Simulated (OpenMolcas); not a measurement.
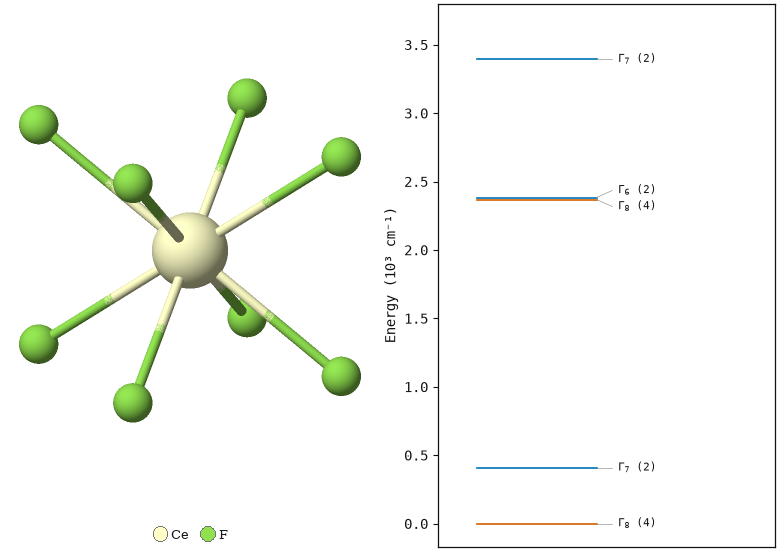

Ce³⁺ (4f) as a dopant in CaF₂, a cluster with its 8 nearest F⁻ at 2.529 Å (cube) embedded in model potentials and point charges; the geometry was set, not optimised, and its levels. Labels give the representation in O, Td, D4 or D3 as the site allows (double group for half-integer spin) where it could be assigned and, in brackets, the degeneracy; spin-free states, where drawn, share the zero of the spin-orbit levels. Computed with OpenMolcas: state-averaged CASSCF, active space 1 electron in the shell 4f, basis ANO-RCC-VDZP on all atoms, DKH2 scalar Hamiltonian, spin-orbit coupling by RASSI with atomic mean-field integrals.

> Describe the ground state and the low levels.

The ground level is Γ₈, 4-fold degenerate, 100 % from states of spin multiplicity 2, effective J = 2.50, with |mJ| = 1/2 the largest share (50 %). The next level lies at 407 cm⁻¹ (Γ₇). The lowest J multiplet spreads over 407 cm⁻¹. The active orbitals hold 99 to 100 % metal character (Löwdin), and the Mulliken charge of the metal is +2.21.

Note: the geometry is set by hand, with no relaxation and no charge compensation.

Timing: the OpenMolcas run behind this (21 atoms in its input) took 19 s (wall time) on one thread of Arm Neoverse V2. The command was `OMP_NUM_THREADS=1 MOLCAS_MEM=2457 MOLCAS_PROJECT=a pymolcas a.inp > a.log`. The host was shared with other jobs.
